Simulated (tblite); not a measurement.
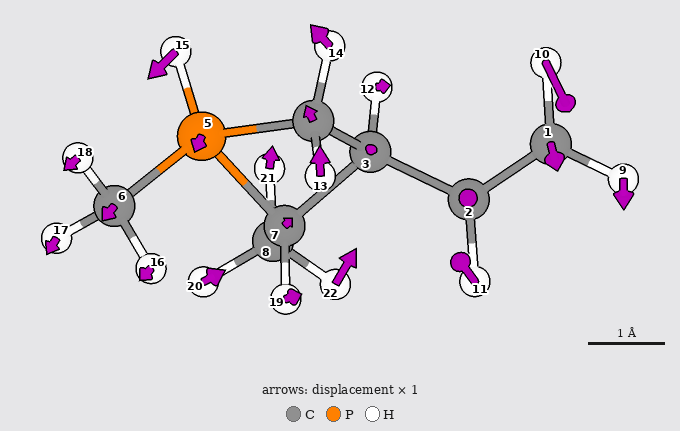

A relaxation of C7H14P (charge +1). The starting structure is drawn; purple arrows show the displacements, at their true length. The two geometries are superimposed by the best rigid fit.

Style: ball-and-stick. Shown from a free direction.

All numbers below come from GFN2-xTB geometry optimisation, gas phase in tblite 0.8.0. 

Atoms of which element are displaced furthest, and by how much?

Hydrogen: up to 1.34 Å, against 0.52 Å for carbon.

Describe the change and its energy.

The energy falls by 0.676 eV in 111 geometry steps. An H atom moves most after the best rigid fit: 1.34 Å. Largest moves by element: H 1.34 Å, C 0.52 Å, P 0.27 Å. Near-neighbour distances that change, for instance: C–P 1.768 → 1.806 Å, H–P 1.417 → 1.381 Å, C–P 1.807 → 1.839 Å, C–C 1.469 → 1.492 Å. Bond angles that change, for instance: C–P–C 107.0° → 121.7°, C–P–H 124.1° → 109.5°, C–P–C 107.4° → 119.7°. Groups turn about C–C by about 50°. Cost: 0.93 s on 1 thread of Arm Neoverse V1, on a shared host.
